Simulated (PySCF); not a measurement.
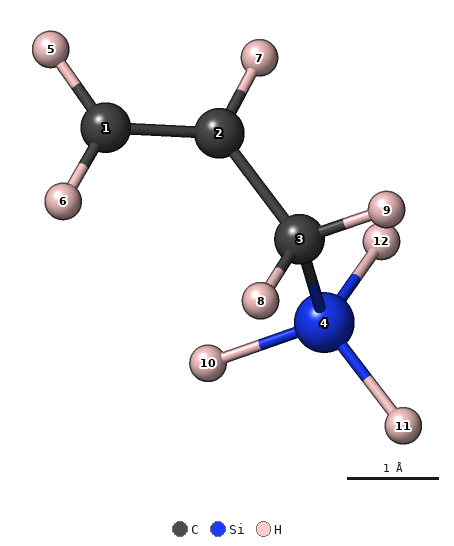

**Figure 1.** The structure (ball-and-stick view, seen at a tilt; atoms are numbered from 1 in the order of the input).

**C$_{3}$H$_{8}$Si: NMR shielding calculation**

- system: C$_{3}$H$_{8}$Si, SMILES C=CC[SiH3]
- method: GIAO PBE0/pcSseg-1 NMR shielding, non-relativistic, gas phase (PySCF 2.14.0)

The geometry comes from this level: GFN2-xTB. Figures and captions count atoms from 1; the log counts them from 0 in places.

The input:
```
{"job": {"kind": "nmr", "xc": "PBE0", "basis": "pcSseg-1"}, "charge": 0, "multiplicity": 1}
C      1.565090    -1.256166     0.420083
C      1.020242    -0.055262     0.498477
C      0.122202     0.538481    -0.526262
Si    -1.692433     0.548686     0.071596
H      2.194242    -1.651292     1.199188
H      1.405935    -1.894485    -0.433899
H      1.197964     0.561116     1.370852
H      0.195911    -0.023710    -1.458161
H      0.432362     1.564183    -0.734531
H     -2.117613    -0.823927     0.344690
H     -2.522797     1.139074    -0.980342
H     -1.799908     1.352615     1.290542
```

The first line tells a small driver script what to run in PySCF; the rest is the geometry in Å.

Run as:
```bash
OMP_NUM_THREADS=1 python <driver script> task.json out
```

The program's output:
```
coarse grid: 9848 points
cycle   1  E = -408.2371912479  dE =  1.507e-01  |g| = 3.419e-01  |ddm| = 2.923e+00
cycle   2  E = -408.2327827046  dE =  4.409e-03  |g| = 3.671e-01  |ddm| = 6.155e-01
cycle   3  E = -408.2691616956  dE = -3.638e-02  |g| = 1.878e-02  |ddm| = 3.426e-01
cycle   4  E = -408.2692483842  dE = -8.669e-05  |g| = 7.762e-03  |ddm| = 2.707e-02
cycle   5  E = -408.2692617573  dE = -1.337e-05  |g| = 2.811e-03  |ddm| = 8.420e-03
cycle   6  E = -408.2692636673  dE = -1.910e-06  |g| = 3.075e-04  |ddm| = 2.588e-03
final grid: 88528 points
cycle   7  E = -408.2928811661  dE = -1.777e-05  |g| = 5.667e-03  |ddm| = 1.774e-02
cycle   8  E = -408.2928790297  dE =  2.136e-06  |g| = 6.315e-03  |ddm| = 1.020e-02
cycle   9  E = -408.2928897467  dE = -1.072e-05  |g| = 4.167e-04  |ddm| = 5.536e-03
cycle  10  E = -408.2928897764  dE = -2.971e-08  |g| = 2.189e-04  |ddm| = 4.790e-04
cycle  11  E = -408.2928897886  dE = -1.215e-08  |g| = 4.164e-05  |ddm| = 1.888e-04
cycle  12  E = -408.2928897890  dE = -3.830e-10  |g| = 1.136e-05  |ddm| = 4.245e-05
```

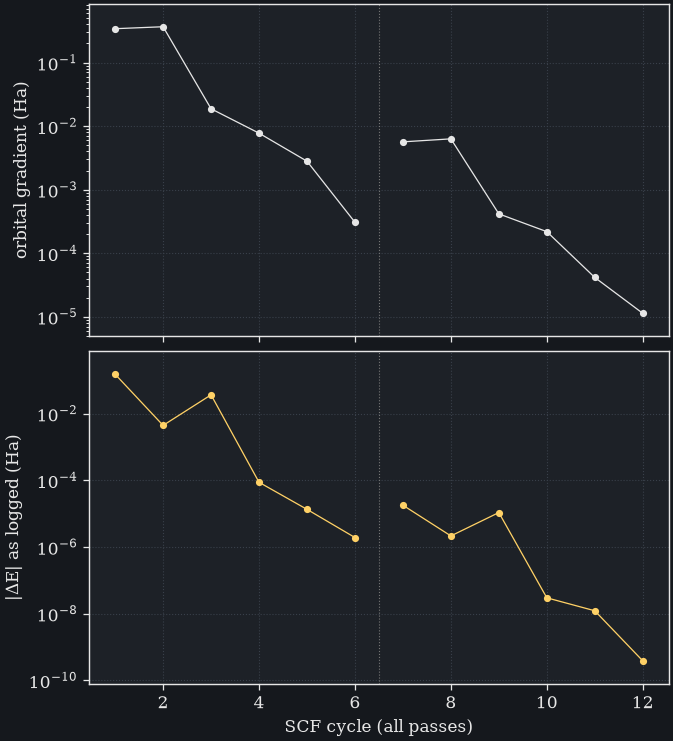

**Figure 2.** Convergence of the self-consistent field: orbital gradient and size of the energy change against the SCF cycle. The dotted line marks the change from a coarse to the final integration grid. The first 6 cycles use a coarse grid, the final grid takes over at cycle 7, and the field converges after 12 cycles in all.

```
converged SCF energy = -408.2928897890

GIAO shielding tensors (ppm)
atom      isotropic    diamagn.    paramagn.     s11        s22        s33       span
  0 C       67.093     254.232    -187.140    -44.554     89.192    156.641    201.195
  1 C       42.853     257.166    -214.313    -80.327     48.495    160.390    240.717
  2 C      166.321     251.972     -85.651    152.416    156.183    190.363     37.947
  3 Si     418.037     879.725    -461.688    378.078    411.898    464.133     86.056
  4 H       26.528      29.655      -3.127     23.552     25.593     30.438      6.885
  5 H       26.364      31.813      -5.449     22.995     25.776     30.320      7.324
  6 H       25.549      32.026      -6.477     23.584     24.735     28.329      4.745
  7 H       29.870      32.147      -2.277     26.264     28.836     34.509      8.245
  8 H       29.961      30.758      -0.797     26.141     27.966     35.776      9.635
  9 H       28.071      29.332      -1.261     24.914     26.587     32.712      7.799
 10 H       27.694      28.900      -1.206     24.610     25.314     33.159      8.550
 11 H       27.864      29.247      -1.383     24.798     26.170     32.625      7.827
```

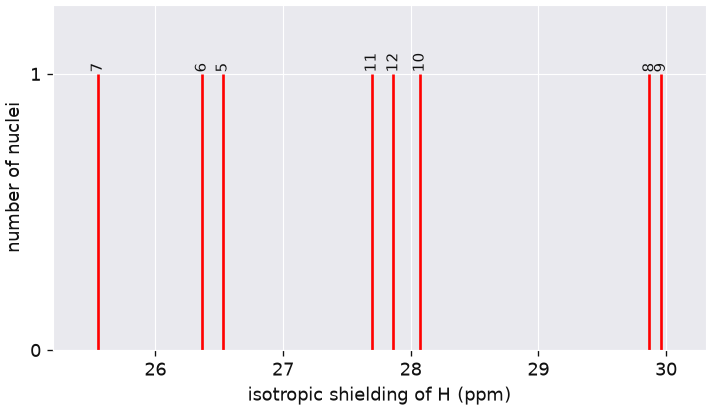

**Figure 3.** Isotropic shieldings of the hydrogen nuclei in this fixed geometry, labelled by atom number; shielding grows to the right, so chemical shift grows to the left. The least shielded is H7 (25.5 ppm), the most shielded H9 (30.0 ppm).

Summary:

```csv
quantity,value
outcome,converged
total energy,−408.292890 hartree
HOMO,−7.17 eV
LUMO,0.27 eV
dipole moment,0.36 D
"isotropic shielding, C",42.9 to 166.3 ppm
"isotropic shielding, Si",418.0 ppm
"isotropic shielding, H",25.5 to 30.0 ppm
hardware,"1 CPU thread, shared host"
wall time,7 s
peak memory,0.53 GiB
```

Hardware used: one thread of Arm Neoverse V2. The machine was shared with other jobs.
